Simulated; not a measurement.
AlBCl₂H₄O

The calculation's input:

```
crystal:
  periodic: [false, false, false]
  atoms:
    - { symbol: B, position_ang: [0.173565, 0.099926, 0.048294] }
    - { symbol: Cl, position_ang: [-0.518138, 0.767418, 1.595509] }
    - { symbol: H, position_ang: [1.36285, 0.03084, -0.12755] }
    - { symbol: Cl, position_ang: [-0.946643, -0.163142, -1.324746] }
    - { symbol: O, position_ang: [-0.098929, -2.303803, 0.985985] }
    - { symbol: Al, position_ang: [-1.014572, -2.872653, -0.401272] }
    - { symbol: H, position_ang: [-0.096579, -3.52129, -1.519034] }
    - { symbol: H, position_ang: [-2.603393, -2.97843, -0.326865] }
    - { symbol: H, position_ang: [-0.52246, -1.803866, 1.726578] }
basis:
  gaussian: { orbitals: def2-SVP }
hamiltonian:
  xc: pbe
relax:
  f_tol: 0.03
  max_steps: 50
output:
  orbitals: {}
```

Run with:

```sh
dft run input.yaml --threads 2 --pin off --max-ram 3072MiB --backend cpu --events-out ev --progress --plain --runs-dir out
```

The fields are those of the run's last geometry, not of the input's.

All numbers below come from RKS PBE/def2-SVP.

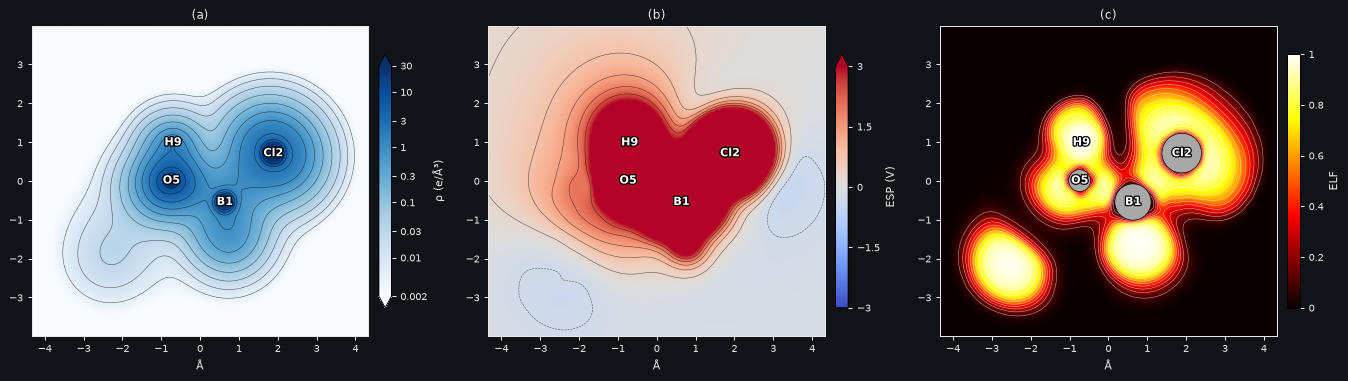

Figure 1. (a) electron density; (b) molecular electrostatic potential; (c) ELF on the plane of atoms B1, O5 and H9. Grey discs cover the atomic cores in the ELF map.

> Describe what can be read from this map.

Atoms in the plane: B, Cl, O and H.
B–O (1.48 Å): ρ at the midpoint is about 1.6 e/Å³; the ELF peaks at about 0.90 between the atoms: a polar covalent bond.
B–Cl (1.79 Å): ρ is about 1.3 e/Å³ halfway; the ELF peaks at about 0.90 between the atoms (a polar covalent bond).
O–H (0.98 Å): the density is about 3.6 e/Å³ at the midpoint; the ELF climbs to about 1 towards the hydrogen, as it does in any bond to H; an ordinary covalent bond to hydrogen.
The ELF also peaks beside Cl2, away from the bonds: lone-pair regions.
In this plane, outside the dense part of the molecule, the potential is most negative (−0.4 V) near Cl2.

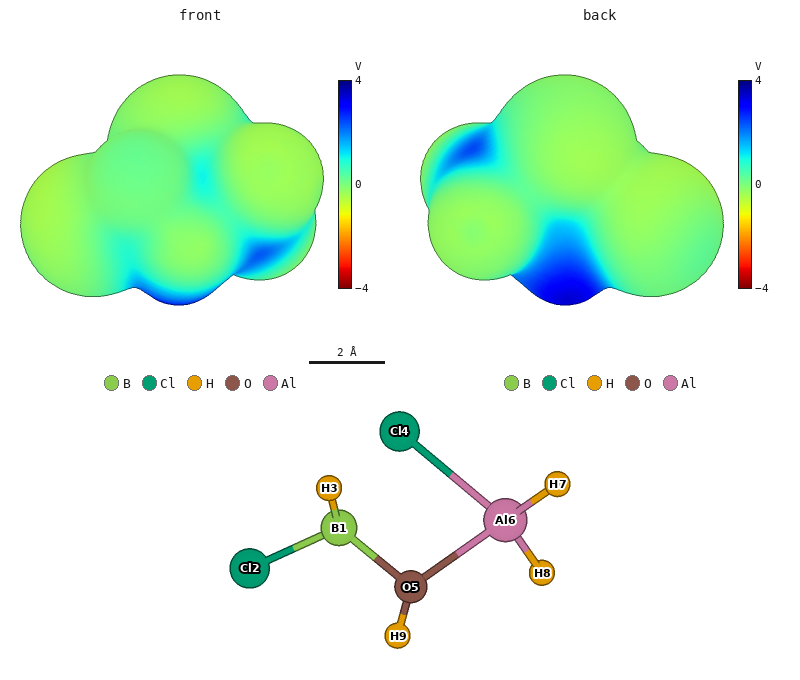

Figure 2. The electrostatic potential painted on the density surface at 0.002 e/bohr³, seen from the front and from behind; red is negative and blue positive. The bare structure is drawn below in the same view.

> Which sites attract a positive test charge, and which a negative one?

A positive charge is drawn to the negative regions and a negative charge to the positive ones. The most negative region (about −0.4 V, or −9 kcal/mol for a unit charge) lies over Cl2 and H7, the most positive (about +3.2 V, or +74 kcal/mol for a unit charge) over H9. Cl2 shows a σ-hole: about +0.3 V at the tip opposite its bond, against about −0.1 V on its flanks.

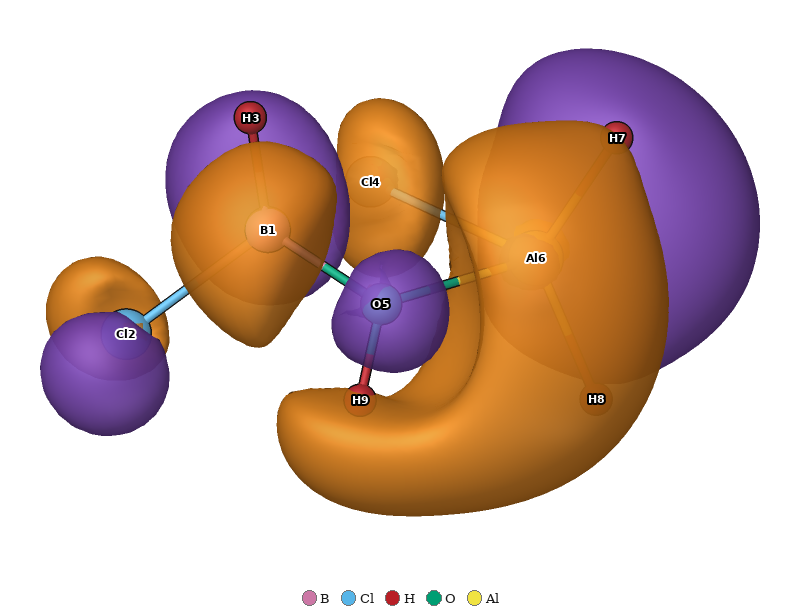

Figure 3. The LUMO at ±0.08 Å⁻³ᐟ² (orange and purple are the two phases), seen across its widest extent.

> What is the character of this orbital?

Its weight (Hirshfeld) is mainly on Al6 (about 50 %), B1 (about 15 %), Cl4 (about 10 %) and O5 (about 10 %). Its energy is −1.28 eV.

Cost: the PBE/def2-SVP relaxation behind this (9 atoms in its input) took 33 s of wall time on 2 threads of Arm Neoverse V2, with a peak memory of 0.15 GiB. The host was shared, and the program was a development build.
